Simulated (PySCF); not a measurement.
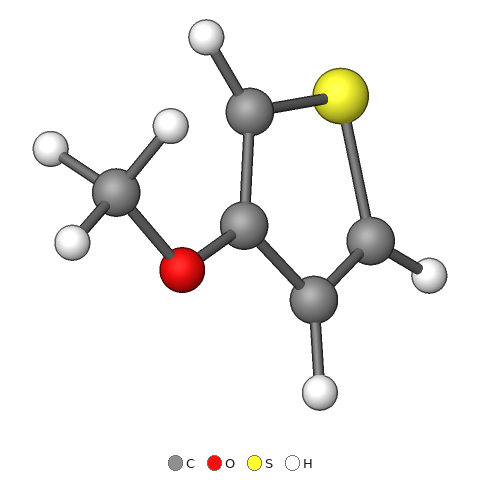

The molecule: C₅H₆OS, SMILES COc1ccsc1.

Vertical TDDFT excitations, B3LYP/def2-SVPD (IEF-PCM chloroform) in PySCF 2.14.0, at a PBE0-D3(BJ)/def2-SVP geometry (no frequency check).

Question: Where does it absorb, and how strongly?

Answer: The lowest singlet lies at 5.11 eV (242 nm, f = 0.109); the brightest of the first 6 is S4 at 5.89 eV (210 nm), f = 0.142, mainly HOMO−1 → LUMO (89 %) (S3 lies within 0.06 eV, too close to order). No singlet lies below 3.1 eV (beyond 400 nm), so at this level no vertical transition falls in the visible.


```
state  E (eV)  λ (nm)      f          main character
   S1    5.11     242  0.109      HOMO → LUMO (94 %)
   S2    5.40     230  0.005    HOMO → LUMO+1 (96 %)
   S3    5.87     211  0.000    HOMO → LUMO+2 (96 %)
   S4    5.89     210  0.142    HOMO−1 → LUMO (89 %)
   S5    6.08     204  0.003  HOMO−1 → LUMO+1 (92 %)
   S6    6.19     200  0.006    HOMO → LUMO+3 (93 %)
```

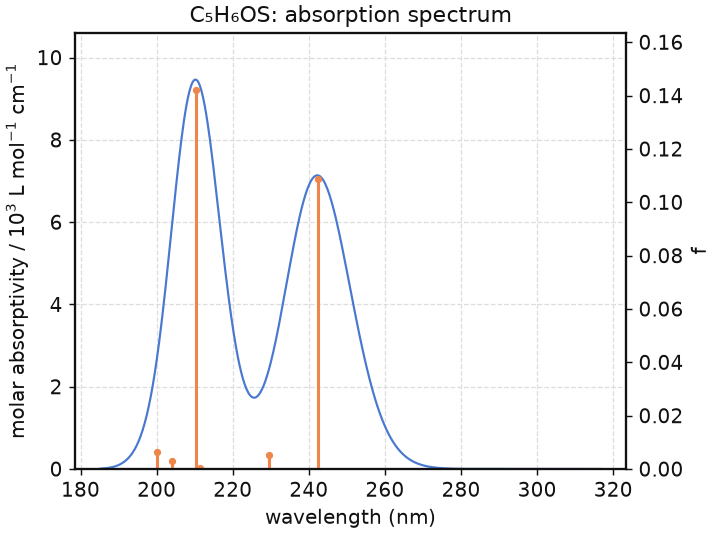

Only the first 6 singlet excitations are included; each is broadened by a Gaussian of 1/e half-width 0.25 eV. Sticks give oscillator strengths (right axis).

Known limits of this run: states above the negative HOMO energy depend on the basis; one conformer of a flexible molecule; core orbitals are frozen in the response.

Timing: the TDDFT B3LYP/def2-SVPD run behind this (13 atoms in its input) took 22 s (wall time) on one thread of Arm Neoverse V1, with a peak memory of 0.9 GiB. The host was shared with other jobs.
